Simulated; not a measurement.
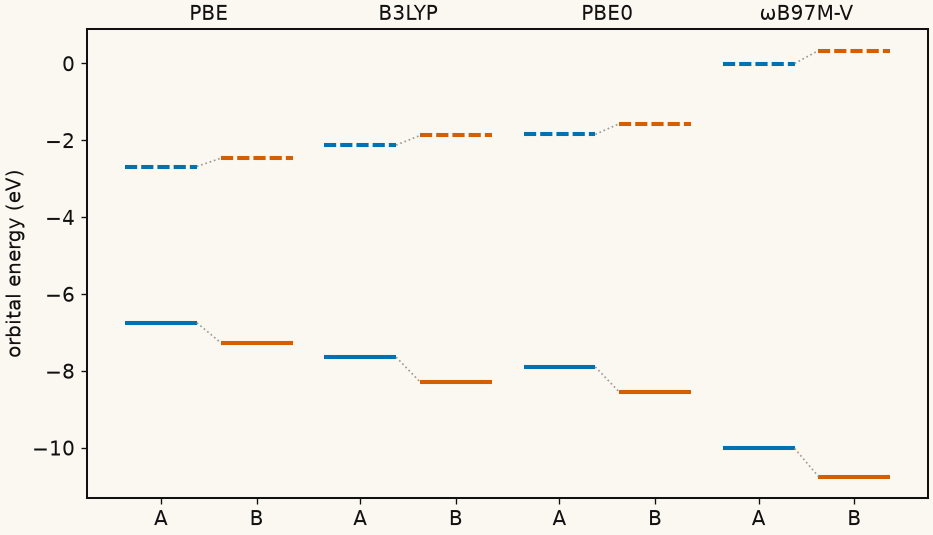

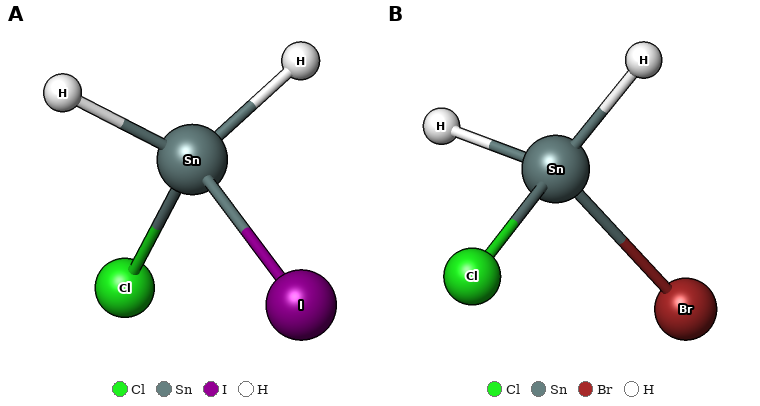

One change: A, SnH₂ICl (SMILES [Cl][SnH2][I]), becomes B, SnH₂BrCl (SMILES [Cl][SnH2][Br]). I on Sn is replaced by Br. HOMO (solid) and LUMO (dashed) computed in def2-TZVPP at PBE0-D4/def2-TZVP geometries, both minima by their frequencies, gas phase. Empty levels above zero depend strongly on the basis.

Q: What does the change do to HOMO and LUMO?

A: PBE: the HOMO falls by 0.52 eV, the LUMO rises by 0.22 eV, and the separation goes from 4.07 to 4.80 eV. B3LYP: the HOMO falls by 0.64 eV, the LUMO rises by 0.25 eV, and the separation goes from 5.52 to 6.41 eV. PBE0: the HOMO falls by 0.65 eV, the LUMO rises by 0.28 eV, and the separation goes from 6.05 to 6.98 eV. ωB97M-V: the HOMO falls by 0.73 eV, the LUMO rises by 0.34 eV, and the separation goes from 10.02 to 11.08 eV.

Q: Do the functionals agree on the effect?

A: They agree on the direction for both levels; the HOMO shift lies between −0.73 and −0.52 eV and the LUMO shift between 0.22 and 0.34 eV, while the separations themselves differ by up to 6.3 eV between functionals.

Note: core potentials past krypton; spin-orbit coupling is left out, and with Sn and I it can shift these values.
